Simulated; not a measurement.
# Sr3Pd: one candidate structure, part 2 of 2

Where does Sr3Pd go from the start given, anti-BiF3 (D0_3) type (Fm-3m, No. 225)?

DFT PBE, scalar-relativistic, plane waves, PAW.

**6. Second relaxation**

File input.yaml:

```yaml
crystal:
  lattice:
    - [0.0, 4.1680112048, 4.1680112048]
    - [4.1680112048, 0.0, 4.1680112048]
    - [4.1680112048, 4.1680112048, 0.0]
  atoms:
    - { symbol: Sr, position: [0.5, 0.5, 0.5] }
    - { symbol: Sr, position: [0.25, 0.25, 0.25] }
    - { symbol: Sr, position: [0.75, 0.75, 0.75] }
    - { symbol: Pd, position: [0.0, 0.0, 0.0] }
basis:
  ecutwfc: 420
kpoints:
  mp_grid: { grid: [10, 10, 10] }
hamiltonian:
  xc: pbe
scf:
  occupations: { method: gaussian, width: 0.1 }
output:
  forces: true
  stress: true
  eigenvalues: true
  write_density: true
  write_potential: true
  elf: true
  volumetric_format: npy
relax:
  adjacent_minimum: "off"
  f_tol: 0.01
  max_steps: 80
  cell: { stress_tol: 0.05 }
```

On the command line:

```sh
dft run input.yaml --threads 1 --pin off --max-ram 2560MiB --backend cpu --events-out ev --progress --plain --runs-dir out
```

The program printed (excerpt; [...] marks lines left out):

```text
Warning: RAYON_NUM_THREADS=1 ignored (pool sized by the plan → 1); use --threads N
[...]
Pseudopotentials: kind: paw
Pseudopotential: Sr, paw, valence charge 10, recommended cutoff 420 eV (normal), Sr.paw
Pseudopotential: Pd, paw, valence charge 18, recommended cutoff 420 eV (normal), Pd.paw
Functional definition: PBE
[...]
Crystal: 4 atoms, lattice volume = 144.816 Å³
Basis set: ecut = 420 eV, 2741 PW (Γ), exchange–correlation on 80×80×80 points (8 copies of the dense FFT grid, shifted against one another)
Bands: 29, of which v1, the nominal top of the filled ones, is band 24 counted from 1 (23 counted from 0)
Symmetry: 48 space group operations
Space group: Fm-3m (ITA 225), of the structure as read, at distance tolerance 5.3e-5 Å
k-points: 47 of 1000
[...]
SCF iter   1: F=—  HF=-17605.327785 eV  |F-HF|=—  |Δ(HF+E_count)|=         —  Δρ=2.40e-3  dr2=1.53e-2  ethr=1.77e-3  ⟨swp⟩=8.6  Hψ=7165  notcnv=0
[...]
  atom   2  Sr    -0.00000000     0.00000000    -0.00000000
  atom   3  Sr     0.00000000     0.00000000     0.00000000
  atom   4  Pd     0.00000000     0.00000000    -0.00000000
[...]
--- Stress (GPa, compression-positive) ---
        0.011373       0.000000      -0.000000
        0.000000       0.011373       0.000000
       -0.000000      -0.000000       0.011373
  P = ⅓ Tr σ = 0.0114 GPa (0.114 kbar)
--- Band table (eV; the first three rows and the last of 47) ---
[...]
--- Relaxed structure (1 steps of the walk, 1 accepted, 1 SCFs on fresh bases) ---
  F+E_penalty+E_count = -17605.32913465 eV   max|allowed force component| = 9.830e-18 eV/Å   (the final SCF, on the basis selected at the relaxed cell)
  cell:  # Å, volume = 144.8160 Å³
    - [0.0, 4.1680112048, 4.1680112048]
    - [4.1680112048, 0.0, 4.1680112048]
    - [4.1680112048, 4.1680112048, 0.0]
  atoms:
    - { symbol: Sr, position: [0.5, 0.5, 0.5] }
    - { symbol: Sr, position: [0.25, 0.25, 0.25] }
    - { symbol: Sr, position: [0.7500000000000001, 0.7500000000000001, 0.7500000000000001] }
    - { symbol: Pd, position: [0.0, 0.0, 0.0] }
```

Run time: 27 s. Hardware: 1 thread of Arm Neoverse V1, shared host; peak memory 0.46 GiB.

Step by step:

| step | energy from step 1 (eV/cell) | largest force component (eV/Å) | pressure (GPa) | volume (Å³) |
| --- | --- | --- | --- | --- |
| 1 | 0.0000 | 0.0000 | 0.01 | 144.82 |
| 2 | 0.0000 | 0.0000 | 0.01 | 144.82 |

Step 1 is the start. Step 2 repeats the geometry before it on a plane-wave basis chosen anew for that cell, so its energy need not be comparable with the rows above.

Lengths and angles in the start's conventional setting:

|  | before | after | change |
| --- | --- | --- | --- |
| a (Å) | 8.336 | 8.336 | 0.0 % |
| b (Å) | 8.336 | 8.336 | 0.0 % |
| c (Å) | 8.336 | 8.336 | 0.0 % |
| volume (Å³/atom) | 36.20 | 36.20 | 0.0 % |
| shortest distance (Å) | 3.610 | 3.610 | 0.0 % |
| space group (0.01 Å) | Fm-3m | Fm-3m | same |

The run keeps the 48 symmetry operations of the start, so it could not have lowered the symmetry.

The maps below are laid out on this run's own conventional cell (a, b, c = 8.336, 8.336, 8.336 Å).

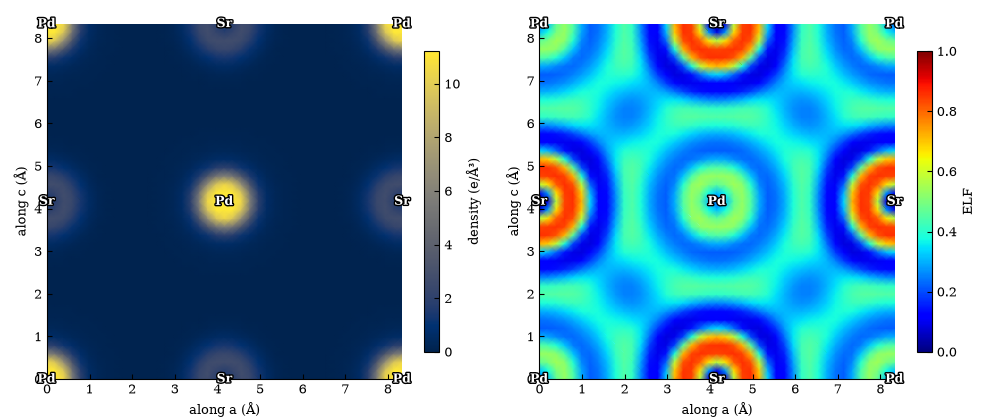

Density (left) and ELF (right) in a lattice plane of the grid's cell (edges 8.34 and 8.34 Å, at 0.000 of the third edge), which holds Sr and Pd. Only atoms in the plane are labelled; the density scale stops at 11.22 e/Å³. Both are smooth fields of the valence electrons: close to the nuclei they are not physical.

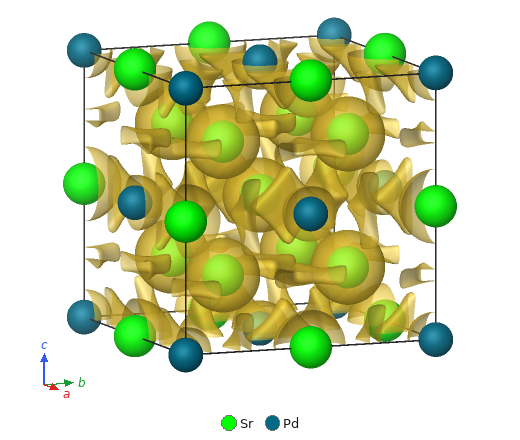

Surface of ELF = 0.40, drawn in one cell.

Maxima of ELF outside the ion cores: 0.46 between the atoms, 2.1 Å from Pd.

**7. Results**

This closing draws on all 2 parts. Changes of volume or cell count from the first structure of part 1.

Formation energies count from the elements, computed with the same settings in runs not shown here.

| quantity | value |
| --- | --- |
| cell (conventional) | a = 8.336 Å, b = 8.336 Å, c = 8.336 Å, α = 90.00°, β = 90.00°, γ = 90.00° |
| space group | Fm-3m (No. 225) |
| volume | 36.20 Å³/atom |
| gap on the mesh | none (metal) |
| formation energy from the elements | +0.050 eV/atom |

What this shows: The space group stayed Fm-3m, and from the first guess the volume went from 31.99 to 36.20 Å³/atom. The formation energy of +0.05 eV/atom is positive, so the elements lie lower than this structure; another structure of the compound can lie lower.
